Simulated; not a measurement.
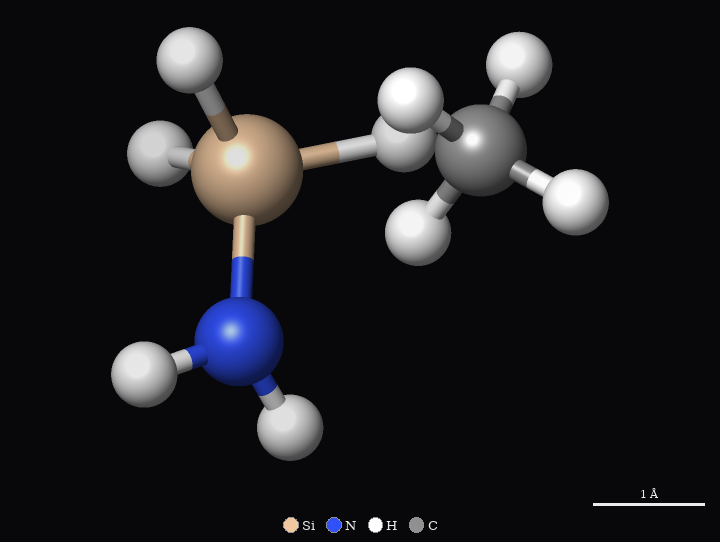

Ball-and-stick drawing of a structure.

Computed geometry: PBE0-D4/def2-TZVP optimisation.

**Which formula does it have?**

CH₉NSi, 12 atoms: 1 carbon, 9 hydrogen, 1 nitrogen and 1 silicon. Judged by distances it falls into 2 fragments: H5NSi, CH4.

**Count the bonded pairs by element.**

4 C–H, 3 Si–H, 2 N–H, 1 N–Si. Sticks follow a distance rule.

Cost: the PBE0-D4/def2-TZVP run behind this (12 atoms in its input) took 51 s (wall time) on 4 threads of Arm Neoverse V1. The host was shared, so the time is rough. The program was a development build.
